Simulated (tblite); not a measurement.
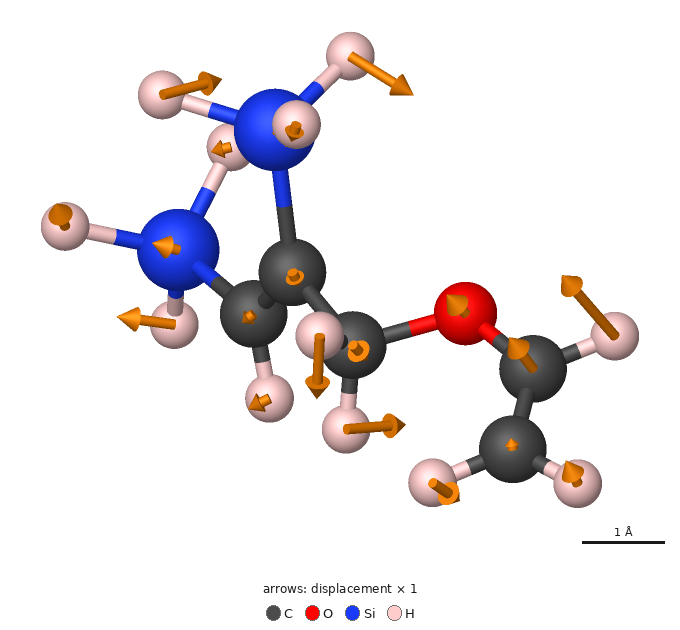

This is a relaxation of C5H12OSi2. The starting structure is drawn; orange arrows show the displacements, at their true length. The two geometries are superimposed by the best rigid fit.

The picture is a ball-and-stick view, seen from a free direction.

Computed with tblite, GFN2-xTB geometry optimisation, gas phase. 

What happened in the run?

Answer. The atom that moves furthest after the best rigid fit is an H atom (1.40 Å). By element the largest moves are H 1.40 Å, C 0.67 Å, Si 0.47 Å, O 0.45 Å. Near-neighbour distances that change, for instance: O–Si 3.285 → 2.655 Å, C–Si 1.834 → 1.880 Å, H–Si 1.497 → 1.461 Å, C–O 1.444 → 1.412 Å. Among the angles between lasting bonds that change: Si–C–H 110.1° → 115.5°, C–C–Si 130.9° → 127.3°, C–C–Si 113.6° → 110.3°. Among other motions, groups turn about C–C by about 45°, C–Si by about 30°. The energy falls by 5.63 kcal/mol in 186 geometry steps.

The GFN2-xTB geometry optimisation behind this (20 atoms in its input) took 1.6 s on one thread of Arm Neoverse V1, with a peak memory of 0.18 GiB. The host was shared with other jobs.
